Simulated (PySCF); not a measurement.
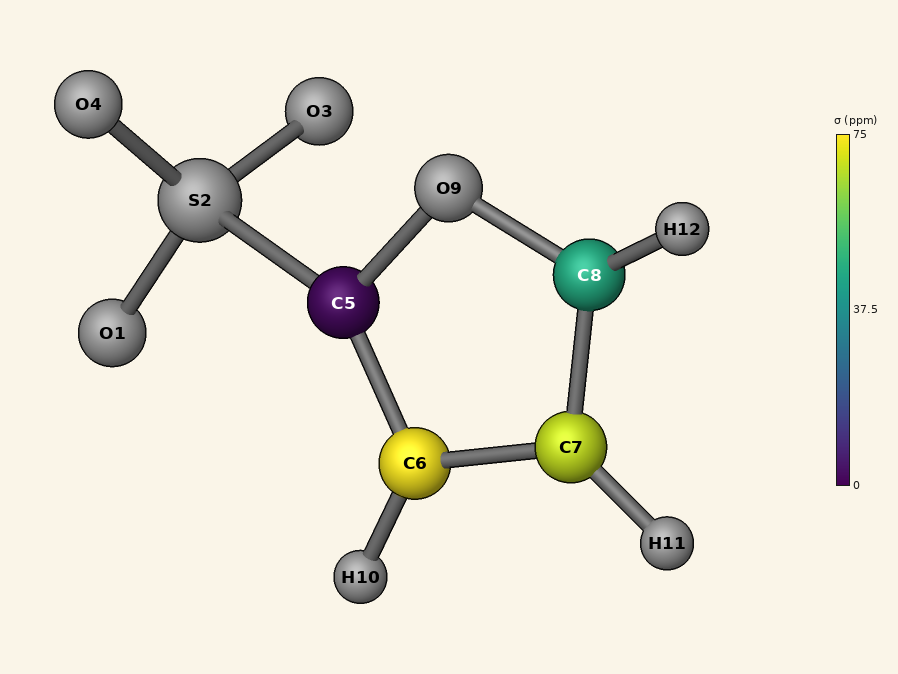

Atoms are coloured by their isotropic NMR shieldings (C only, the others grey). The species has charge −1 and is a spin singlet. Geometry: a frame of a GFN2-xTB molecular-dynamics simulation, not a minimum. Method: GIAO PBE0/pcSseg-1 NMR shielding, non-relativistic, gas phase (PySCF 2.14.0).

List the isotropic NMR shieldings of the C atoms.

```csv
atom,σ (ppm)
C5,2.3
C6,74.3
C7,68.3
C8,46.2
```

Run time: the PBE0/pcSseg-1 NMR shielding run behind this (12 atoms in its input) took 27 s on one thread of Intel Xeon Platinum 8259CL, with a peak memory of 0.81 GiB. The host was shared, so the time is rough.
